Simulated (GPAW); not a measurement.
# 1T-GeSe2 monolayer in an electric field

How does 1T-GeSe2 monolayer screen a perpendicular field?

Method: GPAW, PAW setups; layer in a repeated cell with vacuum, relaxation of atoms and in-plane cell, in the first sound run; inputs show where later runs differ, in GPAW 26.7.0.

**1. Starting point**

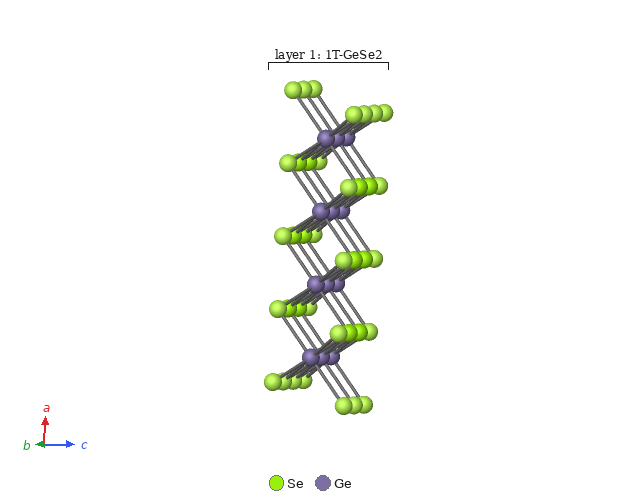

The starting structure, seen from the side, with the c axis across the page (selenium green, germanium purple). 3×2×1 cells are drawn. Some periodic images of atoms are drawn too.

The cell holds 3 atoms: 2 Se and 1 Ge. Its edges and angles: a = 3.289 Å, b = 3.289 Å, c = 20.596 Å, α = 90.0°, β = 90.0°, γ = 120.0°. Vacuum lies along c.

**2. Relaxing the atoms**

Forces are removed first; all later runs use this geometry.

File run.py:

```python
import json
import numpy as np
from ase import Atoms
from ase.filters import FrechetCellFilter
from ase.optimize import BFGS
from gpaw import GPAW, PW

slab = Atoms(
    ['Se', 'Ge', 'Se'],
    positions=[
        [1.64437, 0.94938, 9.00000],
        [0.00000, 0.00000, 10.29797],
        [-0.00000, 1.89875, 11.59594]],
    cell=[[3.28874, 0.0, 0.0], [-1.64437, 2.84813, 0.0], [0.0, 0.0, 20.5959]],
    pbc=[True, True, True])

slab.calc = GPAW(mode=PW(600), xc='PBE', kpts={'size': (12, 12, 1), 'gamma': True},
                 occupations={'name': 'fermi-dirac', 'width': 0.05}, nbands='200%',
                 convergence={'density': 1e-05}, maxiter=200,
                 symmetry={'tolerance': 1e-3}, txt='slab.txt')
result = {}
# The in-plane cell is free; stress needs a cell that repeats along all three vectors
path = []
opt = BFGS(FrechetCellFilter(slab, mask=[1, 1, 0, 0, 0, 1]), maxstep=0.2)
opt.attach(lambda: path.append((slab.get_potential_energy(), slab.positions.tolist(), slab.get_forces().tolist())))
result['relaxed'] = bool(opt.run(fmax=0.02, steps=45))
result['path'] = path
result['cell'] = slab.cell.tolist()
print('in-plane lattice', slab.cell.cellpar().round(4)[[0, 1, 5]])
energy = slab.get_potential_energy()
fermi = slab.calc.get_fermi_level()
v = slab.calc.get_electrostatic_potential().mean((0, 1)) - fermi
n = slab.calc.get_pseudo_density().mean((0, 1))
L = slab.cell[2, 2]
z = np.arange(len(v)) * L / len(v)
low, high = slab.positions[:, 2].min(), slab.positions[:, 2].max()
below, above = np.interp([low - 6.8, high + 6.8], z, v)
slopes = [np.interp(x, z, np.gradient(v, z)) for x in (low - 6.8, high + 6.8)]
eps = np.array([[slab.calc.get_eigenvalues(k, s) for k in range(len(slab.calc.get_ibz_k_points()))]
                for s in range(slab.calc.get_number_of_spins())]) - fermi
top, bottom = eps[eps < 0].max(), eps[eps > 0].min()
dipole = slab.get_dipole_moment()[2]
print(f'energy {energy:.4f} eV, Fermi level {fermi:.4f} eV, dipole {dipole:.5f} e A')
print(f'potential 6.8 A off the faces, from the Fermi level: lower {below:.4f} eV, upper {above:.4f} eV')
print(f'slope of the potential there: lower {slopes[0]:.5f}, upper {slopes[1]:.5f} eV/A')
print(f'nearest levels on the mesh: {top:.4f} and {bottom:.4f} eV')
print('magnetic moment', round(slab.get_magnetic_moment(), 3))
result.update(energy=energy, fermi=fermi, dipole=dipole, below=below, above=above, slopes=slopes, edges=[top, bottom],
              z=z.tolist(), v=v.tolist(), n=n.tolist(), positions=slab.positions.tolist(),
              forces=slab.get_forces(apply_constraint=False).tolist(), moments=slab.get_magnetic_moments().tolist())
json.dump(result, open('result.json', 'w'))
```

Command:

```sh
$ OMP_NUM_THREADS=1 OPENBLAS_NUM_THREADS=1 python run.py
```

The log of the run:

```text
Step          Energy          fmax
BFGS:    0       -9.572749        5.795111
BFGS:    1      -10.915992        3.208901
BFGS:    2      -11.763892        1.134824
BFGS:    3      -11.877847        0.475432
BFGS:    4      -11.892684        0.217850
BFGS:    5      -11.895739        0.210658
BFGS:    6      -11.900594        0.206824
BFGS:    7      -11.904448        0.128304
BFGS:    8      -11.905941        0.033409
BFGS:    9      -11.906106        0.007814
in-plane lattice [  3.6244   3.6244 120.    ]
energy -11.9017 eV, Fermi level -2.3358 eV, dipole 0.00122 e A
potential 6.8 A off the faces, from the Fermi level: lower 5.6083 eV, upper 5.6070 eV
slope of the potential there: lower 0.00024, upper 0.00042 eV/A
nearest levels on the mesh: -0.0440 and 0.0713 eV
magnetic moment 0.0
```

Run time: 3.9 min. Hardware: 1 thread of Intel Xeon Platinum 8488C (Sapphire Rapids), shared host; peak memory 0.36 GiB.

Numbers from this step:

```yaml
dipole_along_the_normal: 0.001216 e·Å
levels_nearest_the_fermi_level_on_the_mesh: -0.04398, 0.07132 eV from the Fermi level
```

Electrostatic potential energy of an electron (without an applied field's), less the Fermi level, planar mean against z:

```csv
z (Å),"electrostatic potential energy of an electron (without an applied field's), less the Fermi level, planar mean (eV)"
0,5.61
1,5.61
2,5.61
3,5.61
4,5.61
5,5.61
6,5.60
7,5.37
8,1.13
9,-13.0
10,-9.53
11,-4.07
12,-13.2
13,4.23
14,5.53
15,5.60
16,5.61
17,5.61
18,5.61
19,5.61
20,5.61
```

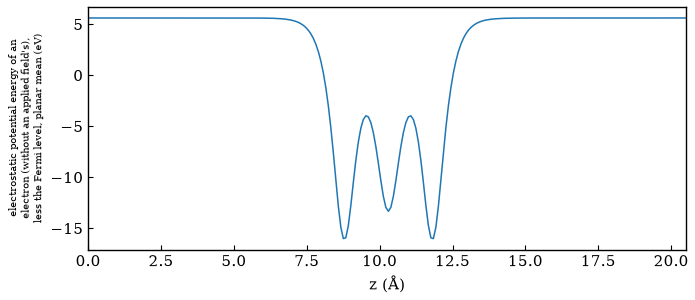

Electrostatic potential energy of an electron (without an applied field's), less the Fermi level, planar mean against z.

The pseudo valence density, planar mean oscillates, so the rows of the table below give means over windows of 0.86 Å about each position, cut where the curve ends. Its maxima inside the range that stand out by 2 % of the span (Å: e/Å³): 8.41: 0.321, 9.27: 0.392, 11.33: 0.392, 12.19: 0.321. Its minima: 8.75: 0.180, 10.30: 0.0291, 11.84: 0.180.

The pseudo valence density, planar mean by z; means over each step:

```csv
z (Å),"pseudo valence density, planar mean (e/Å³)"
4.73,1.9e-5
5.59,2.3e-4
6.45,0.00296
7.31,0.0375
8.17,0.232
9.03,0.303
9.89,0.244
10.75,0.259
11.61,0.298
12.47,0.223
13.33,0.0332
14.19,0.00261
15.05,2.1e-4
15.91,1.7e-5
```

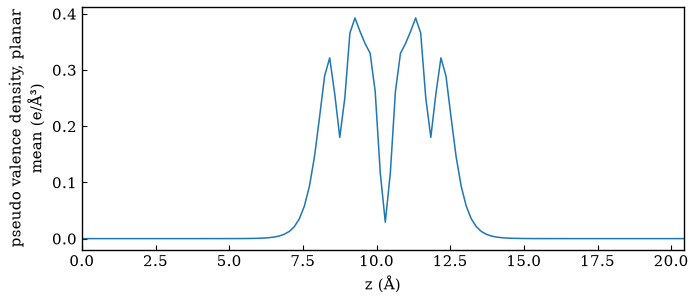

Pseudo valence density, planar mean against z.

The relaxation lowered the energy of the cell by 2.33 eV (energies extrapolated to zero smearing; the optimiser's log prints free energies). The largest force left on a free atom is 0.0016 eV/Å.

**3. The slab's potential**

With the geometry fixed, the planar mean of the potential gives the vacuum level on each side.

This step: GPAW, PAW setups; slab in vacuum (GPAW 26.7.0).

The cell differs from the one that the last finished run ended in (c 20.596 → 21.035 Å).

run.py, as its differences from that of step 2:

```diff
@@ -3,4 +3,2 @@
 from ase import Atoms
-from ase.filters import FrechetCellFilter
-from ase.optimize import BFGS
 from gpaw import GPAW, PW
@@ -10,21 +8,14 @@
     positions=[
-        [1.64437, 0.94938, 9.00000],
-        [0.00000, 0.00000, 10.29797],
-        [-0.00000, 1.89875, 11.59594]],
-    cell=[[3.28874, 0.0, 0.0], [-1.64437, 2.84813, 0.0], [0.0, 0.0, 20.5959]],
-    pbc=[True, True, True])
+        [1.81220, 1.04628, 9.00000],
+        [0.00000, 0.00000, 10.51730],
+        [0.00000, 2.09255, 12.03460]],
+    cell=[[3.62441, -0.0, 0.0], [-1.8122, 3.13883, 0.0], [0.0, 0.0, 21.0346]],
+    pbc=[True, True, False])
 
-slab.calc = GPAW(mode=PW(600), xc='PBE', kpts={'size': (12, 12, 1), 'gamma': True},
+slab.calc = GPAW(mode=PW(400), xc='PBE', kpts={'size': (12, 12, 1), 'gamma': True},
                  occupations={'name': 'fermi-dirac', 'width': 0.05}, nbands='200%',
                  convergence={'density': 1e-05}, maxiter=200,
+                 poissonsolver={'dipolelayer': 'xy'},
                  symmetry={'tolerance': 1e-3}, txt='slab.txt')
 result = {}
-# The in-plane cell is free; stress needs a cell that repeats along all three vectors
-path = []
-opt = BFGS(FrechetCellFilter(slab, mask=[1, 1, 0, 0, 0, 1]), maxstep=0.2)
-opt.attach(lambda: path.append((slab.get_potential_energy(), slab.positions.tolist(), slab.get_forces().tolist())))
-result['relaxed'] = bool(opt.run(fmax=0.02, steps=45))
-result['path'] = path
-result['cell'] = slab.cell.tolist()
-print('in-plane lattice', slab.cell.cellpar().round(4)[[0, 1, 5]])
 energy = slab.get_potential_energy()
```

The log of the run:

```text
energy -11.8794 eV, Fermi level -2.4046 eV, dipole 0.00081 e A
potential 6.8 A off the faces, from the Fermi level: lower 5.6085 eV, upper 5.6085 eV
slope of the potential there: lower -0.00011, upper 0.00011 eV/A
nearest levels on the mesh: -0.0442 and 0.0718 eV
magnetic moment 0.0
```

Run time: 18 s. Hardware: 1 thread; peak memory 0.2 GiB.

This step gave:

| Property | Result |
| --- | --- |
| dipole along the normal | 8.08e-4 e·Å |
| levels nearest the Fermi level on the mesh | -0.04422, 0.07178 eV from the Fermi level |
| upper work function | 5.608 eV |
| lower work function | 5.608 eV |

Table of electrostatic potential energy of an electron (without an applied field's), less the Fermi level, planar mean by z:

```csv
z (Å),"electrostatic potential energy of an electron (without an applied field's), less the Fermi level, planar mean (eV)"
0,5.61
2,5.61
4,5.61
6,5.60
8,3.22
10,-5.65
12,-16.0
14,5.47
16,5.61
18,5.61
20,5.61
```

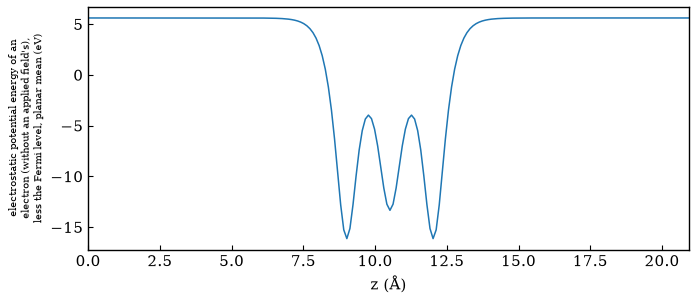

Electrostatic potential energy of an electron (without an applied field's), less the Fermi level, planar mean against z.

The pseudo valence density, planar mean oscillates, so the rows of the table below give means over windows of 0.86 Å about each position, cut where the curve ends. Its maxima inside the range that stand out by 2 % of the span (Å: e/Å³): 8.59: 0.321, 9.44: 0.393, 11.59: 0.393, 12.45: 0.321. Its minima: 9.01: 0.182, 10.52: 0.0292, 12.02: 0.182.

The pseudo valence density, planar mean by z; means over each step:

```csv
z (Å),"pseudo valence density, planar mean (e/Å³)"
4.73,1.0e-5
5.59,1.2e-4
6.45,0.00156
7.31,0.0201
8.17,0.177
9.03,0.280
9.89,0.318
10.75,0.191
11.61,0.332
12.47,0.249
13.33,0.0618
14.19,0.00506
15.05,4.0e-4
15.91,3.2e-5
```

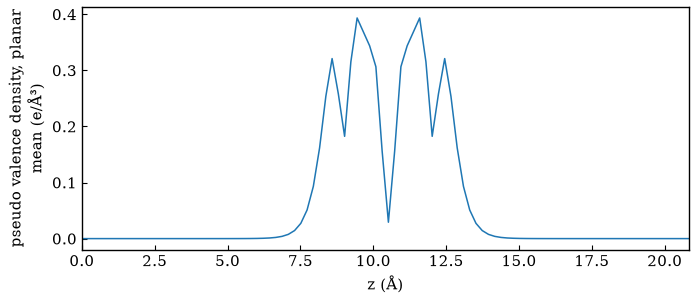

Pseudo valence density, planar mean against z.

The potential is flat to 1.1e-4 eV/Å where it is read, so the vacuum is wide enough.

**4. In a field**

A uniform field along the normal polarises the slab; the atoms stay fixed, so this is the electronic response alone.

run.py, as its differences from that of step 3:

```diff
@@ -4,2 +4,3 @@
 from gpaw import GPAW, PW
+from gpaw.external import ConstantElectricField
 
@@ -18,2 +19,3 @@
                  poissonsolver={'dipolelayer': 'xy'},
+                 external=ConstantElectricField(-0.2, [0, 0, 1]),
                  symmetry={'tolerance': 1e-3}, txt='slab.txt')
```

The log of the run:

```text
energy -11.8861 eV, Fermi level -2.4065 eV, dipole -0.06629 e A
potential 6.8 A off the faces, from the Fermi level: lower 5.0840 eV, upper 6.1384 eV
slope of the potential there: lower -0.00011, upper 0.00011 eV/A
nearest levels on the mesh: -0.0442 and 0.0717 eV
magnetic moment 0.0
```

Run time: 74 s. Hardware: 1 thread; peak memory 0.33 GiB.

Numbers from this step:

| Property | Result |
| --- | --- |
| dipole along the normal | -0.06629 e·Å |
| levels nearest the Fermi level on the mesh | -0.04420, 0.07171 eV from the Fermi level |
| potential below the slab, the applied field's own ramp left out | 5.084 eV from the Fermi level |
| potential above the slab, the applied field's own ramp left out | 6.138 eV from the Fermi level |

The electrostatic potential energy of an electron (without an applied field's), less the Fermi level, planar mean by z:

```csv
z (Å),"electrostatic potential energy of an electron (without an applied field's), less the Fermi level, planar mean (eV)"
0,5.61
2,5.08
4,5.08
6,5.08
8,2.77
10,-5.74
12,-15.7
14,5.99
16,6.14
18,6.14
20,6.14
```

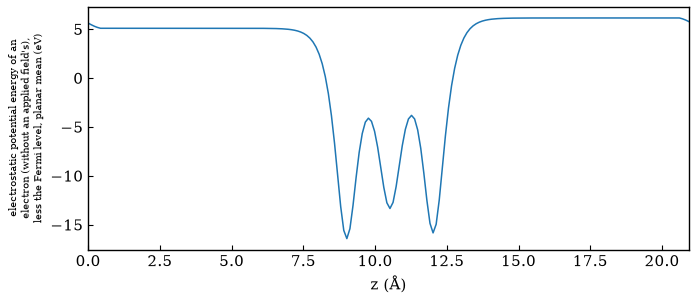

Electrostatic potential energy of an electron (without an applied field's), less the Fermi level, planar mean, plotted against z.

The dipole is now -0.0663 e Å, against 8.1e-4 in the run without a field.

**5. Field on**

run.py, as its differences from that of step 4:

```diff
@@ -19,3 +19,3 @@
                  poissonsolver={'dipolelayer': 'xy'},
-                 external=ConstantElectricField(-0.2, [0, 0, 1]),
+                 external=ConstantElectricField(-0.1, [0, 0, 1]),
                  symmetry={'tolerance': 1e-3}, txt='slab.txt')
```

The log of the run:

```text
energy -11.8811 eV, Fermi level -2.4051 eV, dipole -0.03314 e A
potential 6.8 A off the faces, from the Fermi level: lower 5.3456 eV, upper 5.8727 eV
slope of the potential there: lower -0.00011, upper 0.00011 eV/A
nearest levels on the mesh: -0.0442 and 0.0718 eV
magnetic moment 0.0
```

The job ended after 74 s (1 thread; peak memory 0.33 GiB).

Numbers from this step:

```yaml
dipole_along_the_normal: -0.03314 e·Å
levels_nearest_the_fermi_level_on_the_mesh: -0.04421, 0.07175 eV from the Fermi level
potential_below_the_slab_the_applied_field_s_own_ramp_left_out: 5.346 eV from the Fermi level
potential_above_the_slab_the_applied_field_s_own_ramp_left_out: 5.873 eV from the Fermi level
```

Electrostatic potential energy of an electron (without an applied field's), less the Fermi level, planar mean against z:

```csv
z (Å),"electrostatic potential energy of an electron (without an applied field's), less the Fermi level, planar mean (eV)"
0,5.61
2,5.35
4,5.35
6,5.34
8,2.99
10,-5.70
12,-15.8
14,5.73
16,5.87
18,5.87
20,5.87
```

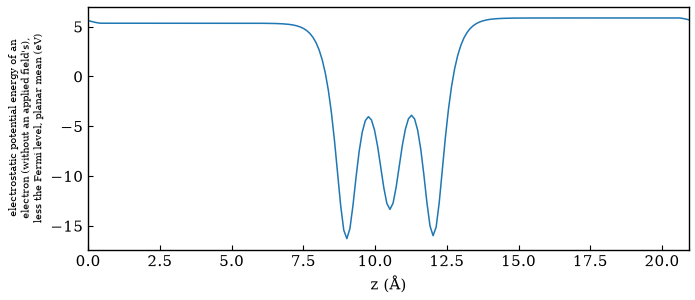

Electrostatic potential energy of an electron (without an applied field's), less the Fermi level, planar mean against z.

The dipole is now -0.0331 e Å, against 8.1e-4 in the run without a field.

**6. In a field**

run.py, as its differences from that of step 5:

```diff
@@ -19,3 +19,3 @@
                  poissonsolver={'dipolelayer': 'xy'},
-                 external=ConstantElectricField(-0.1, [0, 0, 1]),
+                 external=ConstantElectricField(-0.05, [0, 0, 1]),
                  symmetry={'tolerance': 1e-3}, txt='slab.txt')
```

The log of the run:

```text
energy -11.8798 eV, Fermi level -2.4047 eV, dipole -0.01657 e A
potential 6.8 A off the faces, from the Fermi level: lower 5.4768 eV, upper 5.7404 eV
slope of the potential there: lower -0.00011, upper 0.00011 eV/A
nearest levels on the mesh: -0.0442 and 0.0718 eV
magnetic moment 0.0
```

It took 67 s on 1 thread; peak memory 0.33 GiB.

**7. In a field**

run.py, as its differences from that of step 6:

```diff
@@ -19,3 +19,3 @@
                  poissonsolver={'dipolelayer': 'xy'},
-                 external=ConstantElectricField(-0.05, [0, 0, 1]),
+                 external=ConstantElectricField(0.05, [0, 0, 1]),
                  symmetry={'tolerance': 1e-3}, txt='slab.txt')
```

The log of the run:

```text
energy -11.8798 eV, Fermi level -2.4047 eV, dipole 0.01657 e A
potential 6.8 A off the faces, from the Fermi level: lower 5.7404 eV, upper 5.4769 eV
slope of the potential there: lower -0.00011, upper 0.00011 eV/A
nearest levels on the mesh: -0.0442 and 0.0718 eV
magnetic moment 0.0
```

The job ended after 72 s (1 thread; peak memory 0.34 GiB).

The electrostatic potential energy of an electron (without an applied field's), less the Fermi level, planar mean by z:

```csv
z (Å),"electrostatic potential energy of an electron (without an applied field's), less the Fermi level, planar mean (eV)"
0,5.61
2,5.74
4,5.74
6,5.73
8,3.33
10,-5.62
12,-16.0
14,5.34
16,5.48
18,5.48
20,5.48
```

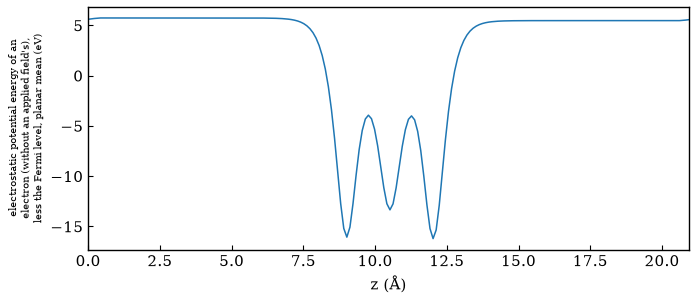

Electrostatic potential energy of an electron (without an applied field's), less the Fermi level, planar mean against z.

**8. In a field**

run.py, as its differences from that of step 7:

```diff
@@ -19,3 +19,3 @@
                  poissonsolver={'dipolelayer': 'xy'},
-                 external=ConstantElectricField(0.05, [0, 0, 1]),
+                 external=ConstantElectricField(0.1, [0, 0, 1]),
                  symmetry={'tolerance': 1e-3}, txt='slab.txt')
```

The log of the run:

```text
energy -11.8811 eV, Fermi level -2.4051 eV, dipole 0.03314 e A
potential 6.8 A off the faces, from the Fermi level: lower 5.8727 eV, upper 5.3456 eV
slope of the potential there: lower -0.00011, upper 0.00011 eV/A
nearest levels on the mesh: -0.0442 and 0.0718 eV
magnetic moment 0.0
```

The job ended after 68 s (1 thread; peak memory 0.33 GiB).

The electrostatic potential energy of an electron (without an applied field's), less the Fermi level, planar mean by z:

```csv
z (Å),"electrostatic potential energy of an electron (without an applied field's), less the Fermi level, planar mean (eV)"
0,5.61
2,5.87
4,5.87
6,5.86
8,3.45
10,-5.60
12,-16.1
14,5.21
16,5.34
18,5.35
20,5.35
```

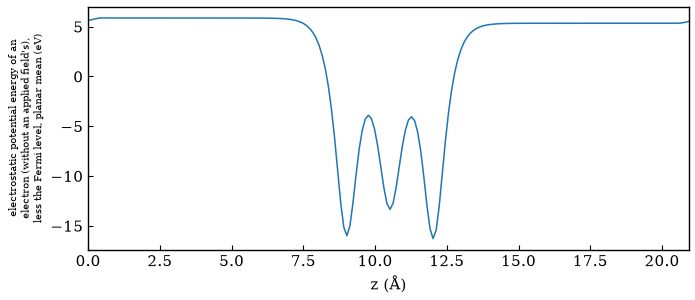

Electrostatic potential energy of an electron (without an applied field's), less the Fermi level, planar mean against z.

The dipole is now 0.0331 e Å, against 8.1e-4 in the run without a field.

**9. Field on**

run.py, as its differences from that of step 8:

```diff
@@ -19,3 +19,3 @@
                  poissonsolver={'dipolelayer': 'xy'},
-                 external=ConstantElectricField(0.1, [0, 0, 1]),
+                 external=ConstantElectricField(0.2, [0, 0, 1]),
                  symmetry={'tolerance': 1e-3}, txt='slab.txt')
```

The log of the run:

```text
energy -11.8861 eV, Fermi level -2.4065 eV, dipole 0.06629 e A
potential 6.8 A off the faces, from the Fermi level: lower 6.1384 eV, upper 5.0840 eV
slope of the potential there: lower -0.00011, upper 0.00011 eV/A
nearest levels on the mesh: -0.0442 and 0.0717 eV
magnetic moment 0.0
```

Wall time 72 s (1 thread); peak memory 0.33 GiB.

[end of part 1 of 2]

[Logs are printed without paths, hosts, clocks, repeated set-up lines and the standing remarks that a program may print on its own settings, such as how far it seeks lower states.]

[Hosts, paths, dates, database ids (printed as entryN), source tags and the programs' standing remarks are cut or masked in the printed files.]
